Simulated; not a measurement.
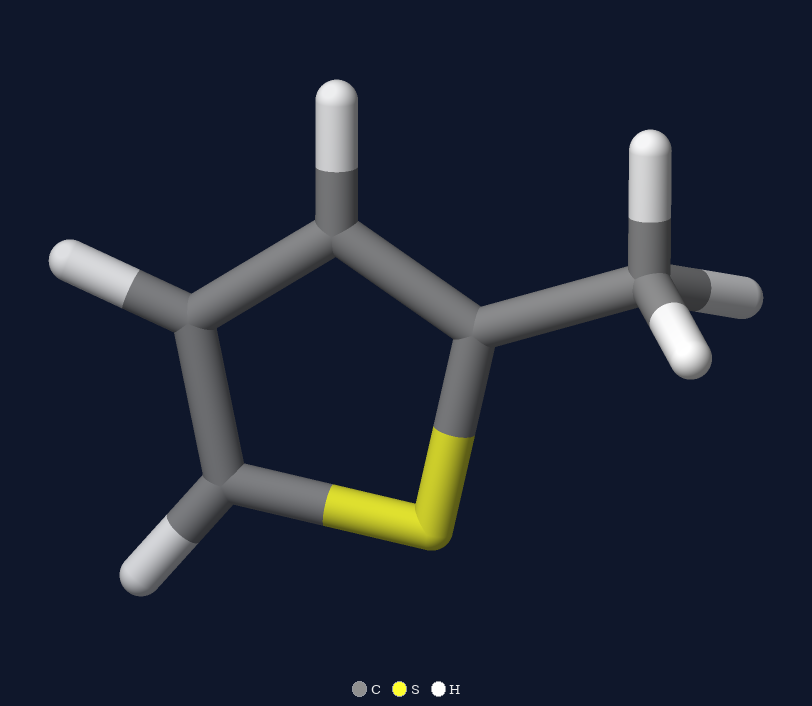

The structure as it stands in the input.

The calculation was set up as follows.

```yaml
crystal:
  periodic: [false, false, false]
  atoms:
    - {symbol: C, position_ang: [-0.173593, -0.628566, 1.896175]}
    - {symbol: C, position_ang: [-0.138574, -0.090138, 0.508343]}
    - {symbol: C, position_ang: [0.729212, -0.402146, -0.497871]}
    - {symbol: C, position_ang: [0.474045, 0.302426, -1.701660]}
    - {symbol: C, position_ang: [-0.589283, 1.145166, -1.595212]}
    - {symbol: S, position_ang: [-1.275527, 1.078461, -0.032464]}
    - {symbol: H, position_ang: [0.632624, -1.351265, 2.030022]}
    - {symbol: H, position_ang: [-1.117863, -1.135005, 2.112663]}
    - {symbol: H, position_ang: [-0.044953, 0.160002, 2.642196]}
    - {symbol: H, position_ang: [1.530475, -1.120267, -0.374924]}
    - {symbol: H, position_ang: [1.055666, 0.187574, -2.606800]}
    - {symbol: H, position_ang: [-1.005230, 1.798757, -2.346467]}
basis:
  gaussian: {orbitals: def2-SVP}
hamiltonian: {xc: {name: BLYP}, dispersion: d4}
md: {timestep: 1 fs, n_steps: 50, ensemble: nvt_nose_hoover, temperature: 1500, initial_velocities: maxwell_boltzmann, seed: 809}
```

It was started with:

```sh
dft run in.yaml --threads 4 --pin off --events-out ev --progress --plain --max-ram 10444MiB
```

What the program printed (its end):

```
mean field -16106.67777523 eV, -591.9094907413 hartree, gradient 9.7e-6 eV, S^2 0.000000; 0 other end points of the search recorded, 0 dependent functions left out
the calculation of the forces begins
reference -16106.67809347 eV, -591.9095024366 hartree; 26, 26 occupied and 92, 92 virtual orbitals, 1343 factors
1343 factors; their error is unknown
mean field -16106.67777523 eV, -591.9094907413 hartree, gradient 1.6e-5 eV, S^2 0.000000; 1 other end points of the search recorded, 0 dependent functions left out
the calculation of the forces begins
reference -16106.67809347 eV, -591.9095024366 hartree; 26, 26 occupied and 92, 92 virtual orbitals, 1343 factors
md step    50: t =    50.00 fs  T =   744.7 K  F+E_penalty+E_count = -16107.38922722 eV  E_kin = 0.962576 eV  conserved = -16106.55014156 eV  (33 SCF iters, 5 dispersion substeps)
Total energy: -16107.38954547 eV, -591.9356478152 hartree
Atom 0 at    -0.123167    -0.571268     1.960187 Å, force    -0.668946    -2.207692     1.571656 eV/Å
Atom 1 at    -0.160826    -0.127895     0.568312 Å, force    -0.335379     0.184999    -2.976190 eV/Å
Atom 2 at     0.571992    -0.520411    -0.559739 Å, force     3.598397    -1.542594     1.301250 eV/Å
Atom 3 at     0.503283     0.325593    -1.705431 Å, force     1.346252     0.548610    -3.178427 eV/Å
Atom 4 at    -0.542152     1.229508    -1.633510 Å, force    -0.970776     0.494737     0.555507 eV/Å
Atom 5 at    -1.262701     1.068187    -0.041443 Å, force    -1.079878     1.222671     0.574044 eV/Å
Atom 6 at     0.976413    -0.432951     2.349597 Å, force    -1.928199     0.130503     0.130909 eV/Å
Atom 7 at    -0.310825    -1.752635     1.995869 Å, force     0.410683     1.869096     0.013533 eV/Å
Atom 8 at    -1.063880    -0.145019     2.549845 Å, force     2.186627    -0.391428    -0.530102 eV/Å
Atom 9 at     1.449327    -1.311944    -0.410486 Å, force    -1.621046     1.408266    -0.452879 eV/Å
Atom 10 at     1.274561     0.409593    -2.682061 Å, force    -1.928231    -0.809199     2.559789 eV/Å
Atom 11 at    -1.055143     1.994872    -2.299341 Å, force     0.990496    -0.907968     0.430910 eV/Å
Dipole moment:     0.059812    -0.035846     0.099287 e Å
```

The run converged.

Timing: a run of the calculation behind this (12 atoms in its input) took 63 s (wall time) on 4 threads of Arm Neoverse V1. The host was shared, so the time is rough. The program was a development build.
